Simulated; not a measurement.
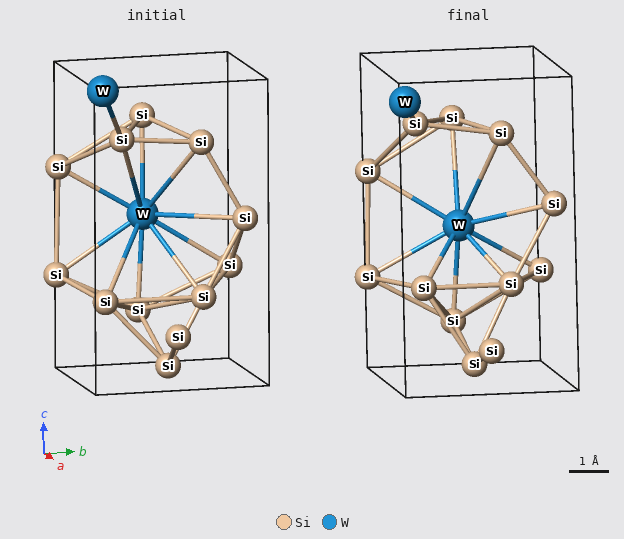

The structure of a crystal of Si5W (a generated structure, set up in P1) (coarse preliminary run) before (left) and after (right) a relaxation, at one scale.

Style: ball-and-stick. Shown: the cell of the calculation, slightly off an axis.

The calculation used DFT PBE, scalar-relativistic, plane waves, PAW. Set-up: plane-wave cutoff 420 eV; k-point mesh 6 × 6 × 4; occupations gaussian; smearing width 0.2 eV; no spin polarisation; cell and atoms relaxed; force threshold 0.025 eV/Å; at most 60 steps.

Q: What changed between the two?

A: The run was cut off at its time limit before the relaxation converged, so the last structure is only a point on the way. The atom that moves furthest relative to the cell is a W atom (0.50 Å roughly along [2 1 −1]). Largest moves by element: W 0.50 Å, Si 0.45 Å. Cell: a 4.726 → 4.708 Å (−0.4 %), b 4.664 → 4.663 Å (0.0 %), c 8.092 → 8.293 Å (+2.5 %), α 89.0° → 90.7°, β 91.2° → 92.8°, γ 90.2° → 91.3°. Volume +2.0 %. Some distances before and after: Si–W 3.535 → 4.492 Å, Si–W 3.316 → 4.072 Å, Si–W 3.021 → 2.383 Å, Si–W 3.231 → 2.615 Å. Bond angles that change, for instance: Si–Si–W 127.6° → 105.0°, Si–Si–Si 159.9° → 174.8°, Si–Si–Si 118.1° → 105.4°. The space group stays P1 (No. 1). Over 3 geometry steps the energy falls by 433 meV per atom. Largest force component: 5.1 eV/Å at the start, 1.1 eV/Å at the end. Pressure: 9.81 GPa at the start and 2.10 GPa at the end.

Cost: the PBE cell relaxation behind this (12 atoms in its input) was stopped at its time limit after 9.3 min of wall time on one thread of Intel Xeon at 2.5 GHz (Skylake/Cascade Lake), with a peak memory of 0.72 GiB. Launch command: `dft run input.yaml --threads 1 --pin off --max-ram 2560MiB --backend cpu --events-out ev --progress --plain --runs-dir out`. The host was shared, so the time is rough. The program was a development build.
